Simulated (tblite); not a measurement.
# Geometry relaxation of C₃H₁₀SSi₂

- system: C₃H₁₀SSi₂
- method: GFN2-xTB geometry optimisation, gas phase (tblite 0.8.0)

It belongs to a series of runs on one base structure; here: H on C replaced by SSiH3.

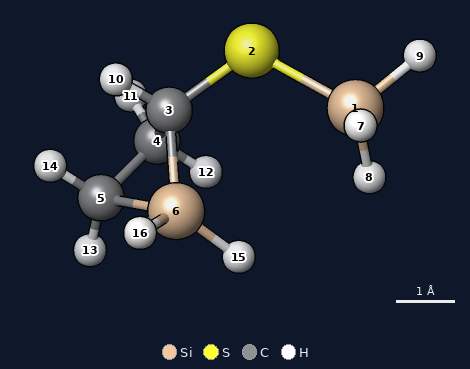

**Figure 1.** The input geometry (ball-and-stick view, seen at a tilt; atoms are numbered from 1 in the order of the input). Bond lengths as drawn: C–C 1.53 to 1.55 Å, C–H 1.09 to 1.12 Å, C–S 1.77 Å, C–Si 1.84 to 1.87 Å, H–Si 1.44 to 1.48 Å and S–Si 2.13 Å.

Input file:
```
{"job": {"kind": "relax", "xc": "GFN2-xTB", "basis": "xTB"}, "charge": 0, "multiplicity": 1}
Si     2.757000    -0.220100    -0.387900
S      1.434700     1.009300     0.749100
C     -0.251900     0.461400     0.793800
C     -1.086400     1.118100    -0.328500
C     -2.127900     0.043900    -0.012600
Si    -0.692000    -1.158100     0.043600
H      3.143600    -1.450300     0.298700
H      2.234100    -0.508900    -1.736800
H      3.995000     0.555800    -0.612100
H     -0.738300     0.680000     1.779200
H     -1.345700     2.131500    -0.018100
H     -0.693500     0.963300    -1.332700
H     -2.837600    -0.175100    -0.820300
H     -2.566100     0.264300     0.971300
H     -0.226000    -1.443000    -1.291100
H     -1.006600    -2.263200     0.934400
```

The first line tells a small driver script what to run in tblite; the rest is the geometry in Å.

Launch command:
```bash
OMP_NUM_THREADS=1 python <driver script> task.json out
```

Log:
```
step      E/eV     max force
  0    -494.59736    2.462
  1    -494.89540    1.703
  2    -495.19215    1.214
  3    -495.37598    0.926
  4    -495.45963    0.668
  5    -495.51268    0.597
  6    -495.56262    0.497
  7    -495.59480    0.459
  8    -495.61661    0.328
  9    -495.62966    0.290
 10    -495.64103    0.325
 11    -495.65442    0.316
 12    -495.66788    0.297
 13    -495.67959    0.277
 14    -495.68850    0.214
 15    -495.69553    0.223
 16    -495.70283    0.247
 17    -495.71239    0.253
 18    -495.72409    0.272
 19    -495.73528    0.250
 20    -495.74343    0.199
 21    -495.74959    0.179
 22    -495.75643    0.181
 23    -495.76428    0.232
 24    -495.77149    0.195
 25    -495.77709    0.163
 26    -495.78197    0.159
 27    -495.78717    0.208
 28    -495.79177    0.201
 29    -495.79469    0.108
 30    -495.79658    0.102
 31    -495.79828    0.104
 32    -495.80028    0.153
 33    -495.80241    0.150
 34    -495.80425    0.110
 35    -495.80587    0.113
 36    -495.80760    0.135
 37    -495.80976    0.124
 38    -495.81255    0.136
 39    -495.81525    0.138
 40    -495.81783    0.134
 41    -495.82002    0.110
 42    -495.82128    0.064
 43    -495.82195    0.076
 44    -495.82249    0.070
 45    -495.82313    0.069
 46    -495.82372    0.046
 47    -495.82403    0.033
 48    -495.82418    0.032
 49    -495.82434    0.034
 50    -495.82460    0.048
 51    -495.82491    0.054
 52    -495.82521    0.048
 53    -495.82550    0.052
 54    -495.82583    0.057
 55    -495.82627    0.057
 56    -495.82674    0.061
 57    -495.82713    0.052
 58    -495.82744    0.035
 59    -495.82773    0.043
 60    -495.82808    0.056
 61    -495.82853    0.061
 62    -495.82906    0.062
 63    -495.82961    0.066
 64    -495.83013    0.069
 65    -495.83062    0.050
 66    -495.83108    0.058
 67    -495.83157    0.066
 68    -495.83217    0.071
 69    -495.83293    0.087
 70    -495.83377    0.080
 71    -495.83449    0.072
 72    -495.83503    0.071
 73    -495.83540    0.054
 74    -495.83574    0.046
 75    -495.83622    0.056
 76    -495.83691    0.082
 77    -495.83768    0.084
 78    -495.83838    0.061
 79    -495.83895    0.067
 80    -495.83950    0.083
 81    -495.84023    0.074
 82    -495.84199    0.086
 83    -495.84397    0.102
 84    -495.84598    0.101
 85    -495.84743    0.113
 86    -495.84880    0.095
 87    -495.85057    0.126
 88    -495.85413    0.188
 89    -495.85661    0.197
 90    -495.85878    0.087
 91    -495.86092    0.134
 92    -495.86333    0.137
 93    -495.86663    0.123
 94    -495.86950    0.095
 95    -495.87053    0.119
 96    -495.87073    0.110
 97    -495.87233    0.060
 98    -495.87270    0.055
 99    -495.87365    0.059
100    -495.87414    0.041
101    -495.87451    0.043
102    -495.87464    0.029
103    -495.87480    0.031
104    -495.87490    0.033
105    -495.87504    0.030
106    -495.87516    0.025
107    -495.87523    0.015
108    -495.87527    0.013
109    -495.87531    0.014
110    -495.87534    0.012
111    -495.87538    0.015
112    -495.87544    0.016
113    -495.87549    0.015
114    -495.87554    0.012
115    -495.87556    0.010
116    -495.87557    0.010
117    -495.87558    0.011
118    -495.87561    0.012
119    -495.87565    0.017
120    -495.87572    0.022
121    -495.87580    0.020
122    -495.87586    0.016
123    -495.87589    0.010
124    -495.87591    0.011
125    -495.87594    0.012
126    -495.87596    0.014
127    -495.87601    0.022
128    -495.87610    0.029
129    -495.87623    0.031
130    -495.87639    0.025
131    -495.87652    0.025
132    -495.87662    0.026
133    -495.87674    0.026
134    -495.87694    0.033
135    -495.87724    0.045
136    -495.87758    0.059
137    -495.87772    0.051
138    -495.87814    0.064
139    -495.87843    0.029
140    -495.87868    0.021
141    -495.87893    0.017
142    -495.87899    0.014
143    -495.87902    0.015
144    -495.87906    0.011
145    -495.87911    0.012
146    -495.87915    0.013
147    -495.87917    0.008
```

Trajectory as extended XYZ (Å, eV, eV/Å), 7 of the 148 frames kept, from step=0 to step=147:
```
16
Properties=species:S:1:pos:R:3:forces:R:3 step=0 energy=-494.59736
Si    2.7570   -0.2201   -0.3879    0.4340   0.0330  -0.4970
S     1.4347    1.0093    0.7491    1.7950   0.9620   0.7340
C    -0.2519    0.4614    0.7938    1.2640   1.0610  -0.1890
C    -1.0864    1.1181   -0.3285   -0.7750  -0.2380   1.8630
C    -2.1279    0.0439   -0.0126   -1.6770  -0.1060  -1.5690
Si   -0.6920   -1.1581    0.0436   -1.0420  -2.0950   0.7670
H     3.1436   -1.4503    0.2987   -0.2400  -0.0180   0.0410
H     2.2341   -0.5089   -1.7368   -0.0800  -0.0050   0.2840
H     3.9950    0.5558   -0.6121   -0.4730  -0.0120   0.2360
H    -0.7383    0.6800    1.7792    0.9350  -0.1070  -0.7560
H    -1.3457    2.1315   -0.0181   -0.0210   0.0830  -0.8270
H    -0.6935    0.9633   -1.3327    0.1140   0.6590   0.2790
H    -2.8376   -0.1751   -0.8203   -0.4520   0.5180   0.5170
H    -2.5661    0.2643    0.9713   -0.3900  -0.3170  -0.7850
H    -0.2260   -1.4430   -1.2911    0.2660  -0.1240  -0.1230
H    -1.0066   -2.2632    0.9344    0.3440  -0.2950   0.0250
16
Properties=species:S:1:pos:R:3:forces:R:3 step=24 energy=-495.77149
Si    2.7837   -0.1961   -0.4733    0.0980  -0.0180  -0.1110
S     1.5926    1.1705    0.6227   -0.1440  -0.0430   0.0810
C    -0.0972    0.4528    0.7137    0.0110   0.1130  -0.0090
C    -1.1374    1.1617   -0.1651   -0.0300   0.0410   0.0830
C    -2.1835    0.0280   -0.1885    0.0720   0.0090  -0.0970
Si   -0.7954   -1.2476    0.1516    0.0330  -0.1110   0.1570
H     2.9601   -1.4286    0.2752   -0.0720  -0.1350   0.0670
H     2.1655   -0.4579   -1.7646   -0.0320  -0.0190  -0.0580
H     4.0429    0.5118   -0.5969    0.0450   0.0640  -0.0290
H    -0.3668    0.5940    1.7653    0.0330   0.0380  -0.0370
H    -1.4706    2.1192    0.2302   -0.1300   0.0120   0.0600
H    -0.7301    1.3469   -1.1605   -0.0230  -0.0840   0.0160
H    -2.7403   -0.0517   -1.1209    0.0170   0.0360   0.0640
H    -2.9028    0.1318    0.6267    0.1060  -0.0130  -0.1110
H    -0.2421   -1.8377   -1.0601    0.0810   0.0390  -0.1210
H    -0.8863   -2.2881    1.1744   -0.0640   0.0710   0.0450
16
Properties=species:S:1:pos:R:3:forces:R:3 step=49 energy=-495.82434
Si    2.7315   -0.2452   -0.5680   -0.0080   0.0160  -0.0070
S     1.5974    1.1768    0.5409   -0.0200  -0.0040   0.0250
C    -0.0957    0.5062    0.7707    0.0180   0.0100  -0.0050
C    -1.1813    1.1972   -0.0723    0.0070  -0.0030   0.0130
C    -2.1122   -0.0105   -0.2921    0.0100  -0.0120  -0.0080
Si   -0.7305   -1.2257    0.2283   -0.0160  -0.0090   0.0290
H     2.7682   -1.5056    0.1674   -0.0170   0.0010  -0.0050
H     2.1526   -0.4538   -1.8926   -0.0010   0.0210   0.0100
H     4.0263    0.4106   -0.6330   -0.0040  -0.0170  -0.0110
H    -0.2843    0.6683    1.8340    0.0010   0.0160  -0.0070
H    -1.6495    2.0468    0.4234   -0.0020   0.0020   0.0090
H    -0.7644    1.5488   -1.0154    0.0140  -0.0240  -0.0040
H    -2.5133   -0.0778   -1.3000    0.0030  -0.0110  -0.0080
H    -2.9569    0.0022    0.3945    0.0090   0.0130  -0.0090
H    -0.0093   -1.8609   -0.8719   -0.0070  -0.0040  -0.0120
H    -0.9864   -2.1686    1.3161    0.0130   0.0080  -0.0100
16
Properties=species:S:1:pos:R:3:forces:R:3 step=74 energy=-495.83574
Si    2.6464   -0.2029   -0.5846    0.0270  -0.0080  -0.0080
S     1.6195    1.1440    0.7025   -0.0400  -0.0130   0.0090
C    -0.0939    0.5063    0.8210   -0.0030   0.0190  -0.0200
C    -1.1186    1.1718   -0.1133   -0.0100  -0.0070  -0.0030
C    -2.0655   -0.0304   -0.3001   -0.0150   0.0210  -0.0040
Si   -0.7049   -1.2375    0.2853    0.0000   0.0150   0.0220
H     2.6140   -1.5314    0.0217    0.0150   0.0060  -0.0140
H     2.0093   -0.2360   -1.8982    0.0150   0.0200  -0.0010
H     3.9812    0.3648   -0.6245    0.0160   0.0080  -0.0220
H    -0.3542    0.7055    1.8635   -0.0130  -0.0110  -0.0330
H    -1.5877    2.0635    0.3043    0.0180  -0.0270  -0.0200
H    -0.6514    1.4449   -1.0602    0.0080   0.0010   0.0400
H    -2.4537   -0.1393   -1.3098    0.0150   0.0150  -0.0040
H    -2.9200    0.0282    0.3710    0.0060   0.0000   0.0110
H     0.0100   -1.8660   -0.8253   -0.0090  -0.0100   0.0260
H    -0.9379   -2.1765    1.3766   -0.0300  -0.0280   0.0200
16
Properties=species:S:1:pos:R:3:forces:R:3 step=98 energy=-495.87270
Si    2.5518   -0.0273   -0.7441    0.0010   0.0270   0.0150
S     1.6743    0.8193    1.0051   -0.0110   0.0400   0.0070
C    -0.1111    0.4229    0.9556    0.0000  -0.0250  -0.0030
C    -0.9502    1.0714   -0.1559   -0.0030  -0.0100  -0.0050
C    -1.9575   -0.0746   -0.3858    0.0020   0.0020  -0.0010
Si   -0.8343   -1.3091    0.5509   -0.0010  -0.0320   0.0290
H     2.5068   -1.4823   -0.6594   -0.0080  -0.0160  -0.0170
H     1.8504    0.4448   -1.9329   -0.0200  -0.0250  -0.0210
H     3.9119    0.4807   -0.6968   -0.0180   0.0080   0.0190
H    -0.4506    0.7684    1.9336    0.0230   0.0000   0.0050
H    -1.3974    2.0224    0.1315   -0.0150   0.0040  -0.0180
H    -0.3472    1.2341   -1.0479    0.0070   0.0300  -0.0120
H    -2.1780   -0.2618   -1.4349    0.0300  -0.0040   0.0250
H    -2.9081    0.1104    0.1131    0.0470   0.0280   0.0010
H    -0.0092   -2.1640   -0.2976   -0.0070  -0.0120  -0.0290
H    -1.3590   -2.0465    1.6957   -0.0280  -0.0150   0.0030
16
Properties=species:S:1:pos:R:3:forces:R:3 step=122 energy=-495.87586
Si    2.5247   -0.0179   -0.7609    0.0000   0.0080  -0.0070
S     1.6808    0.8275    1.0045   -0.0100  -0.0120  -0.0020
C    -0.1016    0.4190    0.9705   -0.0030   0.0060   0.0030
C    -0.9370    1.0720   -0.1421    0.0030   0.0000   0.0020
C    -1.9233   -0.0831   -0.4046   -0.0010  -0.0020  -0.0040
Si   -0.8333   -1.3149    0.5731    0.0030   0.0060   0.0050
H     2.4736   -1.4737   -0.6844    0.0040  -0.0090   0.0010
H     1.8067    0.4446   -1.9452   -0.0040  -0.0070   0.0060
H     3.8833    0.4919   -0.7243    0.0040   0.0060   0.0000
H    -0.4330    0.7656    1.9508   -0.0020   0.0070   0.0050
H    -1.4086    2.0085    0.1550    0.0010  -0.0020   0.0070
H    -0.3248    1.2695   -1.0206    0.0050   0.0030  -0.0130
H    -2.0972   -0.2787   -1.4599    0.0040   0.0020  -0.0040
H    -2.8923    0.1040    0.0538   -0.0020  -0.0020   0.0020
H    -0.0108   -2.2021   -0.2454   -0.0040   0.0010  -0.0050
H    -1.4148   -2.0232    1.7100    0.0020  -0.0050   0.0030
16
Properties=species:S:1:pos:R:3:forces:R:3 step=147 energy=-495.87917
Si    2.5152   -0.0777   -0.7335   -0.0020   0.0000  -0.0010
S     1.6779    0.8349    1.0027    0.0010  -0.0010   0.0010
C    -0.1039    0.4243    0.9802   -0.0050   0.0040  -0.0050
C    -0.9423    1.1076   -0.1122   -0.0020   0.0040  -0.0060
C    -1.9101   -0.0492   -0.4317    0.0030  -0.0010   0.0010
Si   -0.8247   -1.2995    0.5271    0.0020  -0.0060   0.0010
H     2.6890   -1.5084   -0.5000    0.0020   0.0000  -0.0020
H     1.6372    0.1352   -1.8796    0.0000  -0.0010   0.0020
H     3.7816    0.6177   -0.8814    0.0000  -0.0020   0.0010
H    -0.4276    0.7460    1.9712    0.0010  -0.0020   0.0040
H    -1.4318    2.0221    0.2218    0.0010   0.0020   0.0020
H    -0.3270    1.3544   -0.9766    0.0020   0.0020  -0.0010
H    -2.0573   -0.2130   -1.4965    0.0000  -0.0010   0.0010
H    -2.8911    0.1123    0.0101   -0.0040   0.0000   0.0010
H     0.0201   -2.1514   -0.3077    0.0000   0.0000   0.0010
H    -1.4128   -2.0464    1.6361    0.0010   0.0010  -0.0010
```

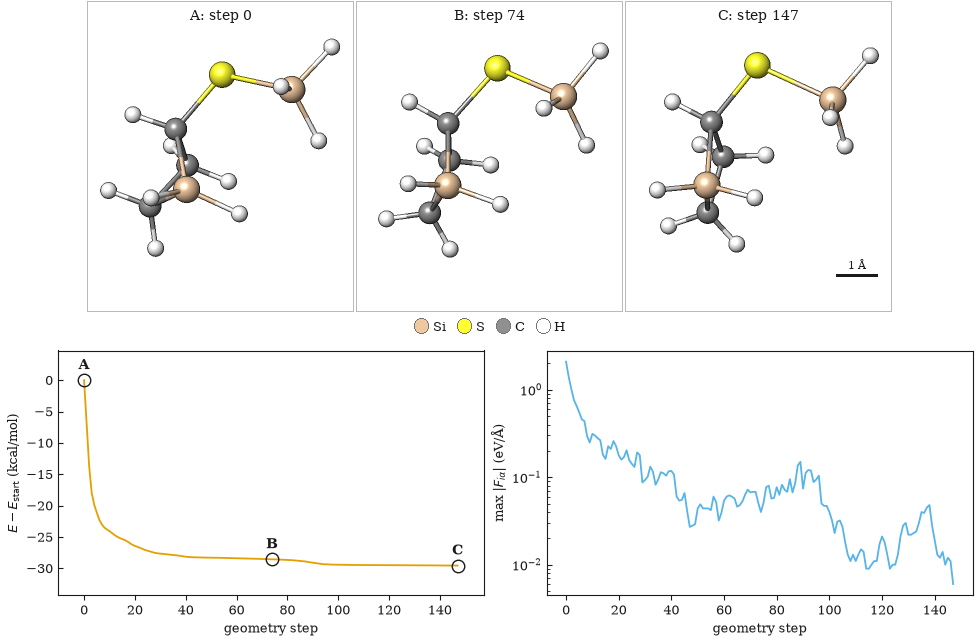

**Figure 2.** Frames of the relaxation (ball-and-stick view, seen at a tilt) above the curves, on which the letters mark them (steps are counted from 0).

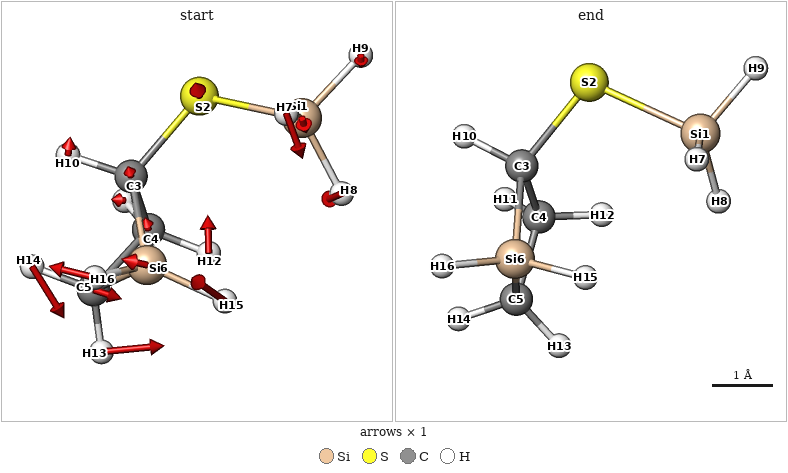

**Figure 3.** Before (left) and after (right) the relaxation, at one scale (ball-and-stick view, seen at a tilt). The red arrows give the displacements, at true length. The largest move after the best rigid fit is that of H15, 1.22 Å. Largest moves by element: H 1.22 Å, C 0.51 Å, Si 0.50 Å, S 0.41 Å. Among the contacts that change: C3–Si6 1.838 → 1.923 Å, S2–C3 1.774 → 1.829 Å, C5–Si6 1.873 → 1.913 Å, C3–H10 1.120 → 1.091 Å. Among the angles that change: C3–C4–C5 85.4° → 99.0°, H11–C4–H12 118.7° → 107.9°, S2–C3–H10 112.0° → 102.2°. After 147 geometry steps the energy has fallen by 29.6 kcal/mol. The largest force component goes from 2.1 to 0.006 eV/Å. (Atoms are counted from 1 in the order of the input.)

Results in brief:

| quantity | value |
| --- | --- |
| outcome | converged |
| total energy | −495.8792 eV |
| hardware | 1 CPU thread, shared host |
| wall time | 1.9 s |
| peak memory | 0.18 GiB |

Hardware: one thread of Arm Neoverse N1. The machine was shared with other jobs.
